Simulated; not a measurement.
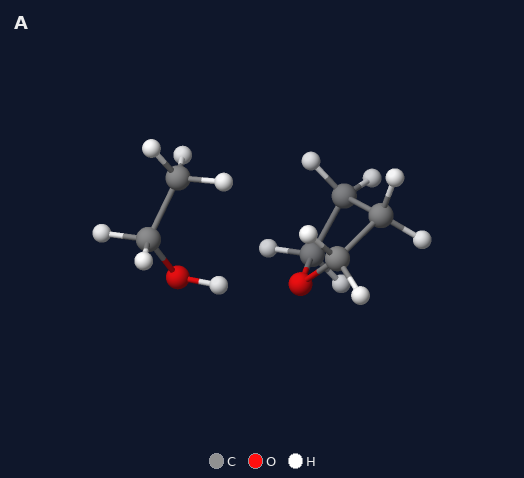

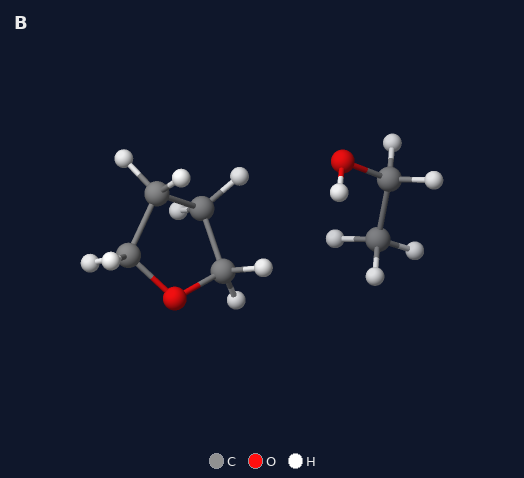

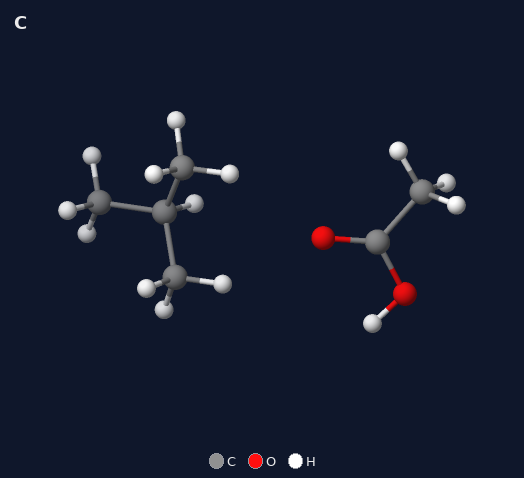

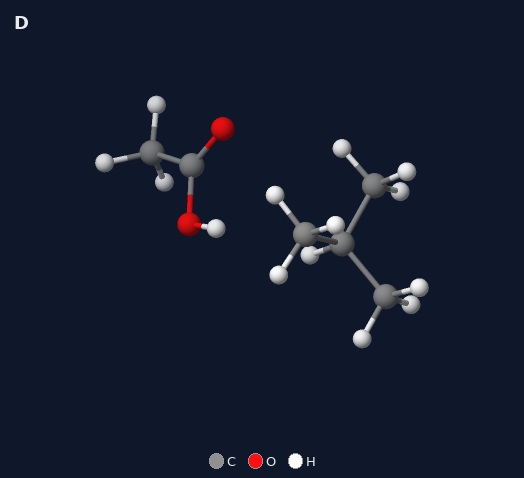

4 stationary structures of one formula. Geometries: PBE-D4/def2-SVP. Electronic energies: PBE-D4/def2-SVP, without zero-point energy. No frequency run is at hand to confirm each as a minimum.

### Which is lowest in energy, and by how much?

D is lowest; C lies 1.4 kcal/mol above it, A lies 30.3 kcal/mol above it, B lies 36.8 kcal/mol above it. A is `C1CCOC1.CCO`, B is `C1CCOC1.CCO`, C is `CC(=O)O.CC(C)C`, D is `CC(=O)O.CC(C)C`.

Run times: 4 timed runs behind this took 34 s to 5.4 min of wall time each, on 4 to 6 threads of AMD EPYC 7R13 (where recorded), plus one NVIDIA H100 GPU for 2 of the runs. Some shared hosts and GPUs; development build.
